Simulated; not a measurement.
# Band structures of GaS and InS

GaS and InS in single layers of one structure, both from a PBE calculation by the program. They differ in one element alone, Ga and In, which stand in one column of the periodic table. Each panel has its zero at its own valence-band top.

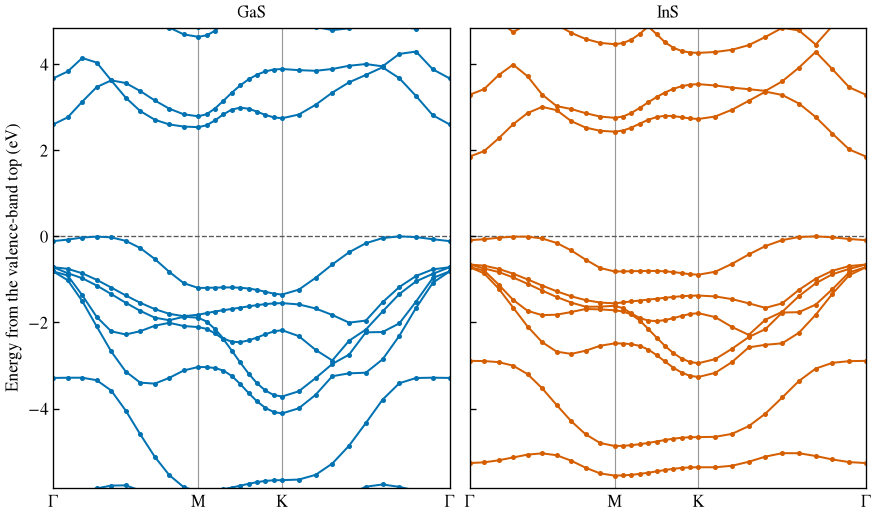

```
compound  a (Å)  gap on the path (eV)      kind                                     valence top  conduction bottom
     GaS   3.59                  2.54  indirect  between Γ and K (about 30 % of the way from Γ)                  M
     InS   3.87                  1.85  indirect  between Γ and K (about 30 % of the way from Γ)                  Γ
```

From GaS to InS the gap falls, from 2.54 to 1.85 eV. Both gaps are indirect on this path. Spin–orbit coupling is left out, which matters most for the heaviest of them.

Measured cost of the runs behind these results (SCF and bands, PBE, 4 atoms, k-mesh 6×6×1, cutoff 420 eV), on shared hosts:

| formula | hardware | wall time |
| --- | --- | --- |
| GaS | 4 threads of Arm Neoverse V2 | 4.4 s |
| InS | 8 threads of Intel Xeon Platinum 8581C at 2.10GHz (Emerald Rapids) | 2.2 s |
